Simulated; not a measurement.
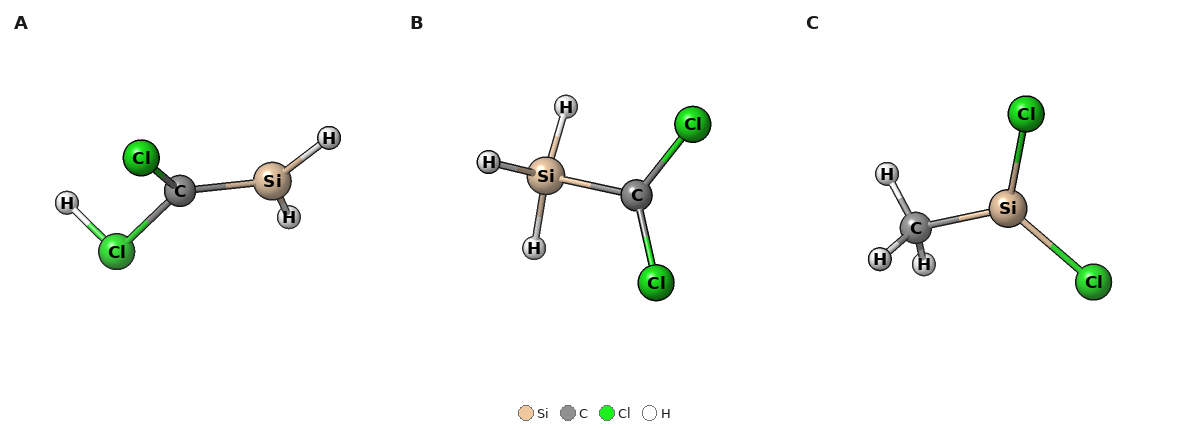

3 stationary structures of one formula. The species has charge +1 and is a spin singlet. Geometries: PBE0-D4/def2-TZVP. Electronic energies: RHF-CCSD(T) (frozen core)/def2-TZVPP, without zero-point energy. No frequency run is at hand to confirm each as a minimum. Each is one conformer, not always the lowest.

Question: Rank them by energy, lowest first.

Answer: C is lowest (Cs); B lies 99.2 kcal/mol above it (Cs), A lies 136.4 kcal/mol above it (C1).

Cost: 3 timed runs behind this (CCSD(T)/def2-TZVPP; inputs of 7 atoms) needed 55 to 61 s of wall time each, on 2 threads of Arm Neoverse V2. The hosts were shared, and the program was a development build.
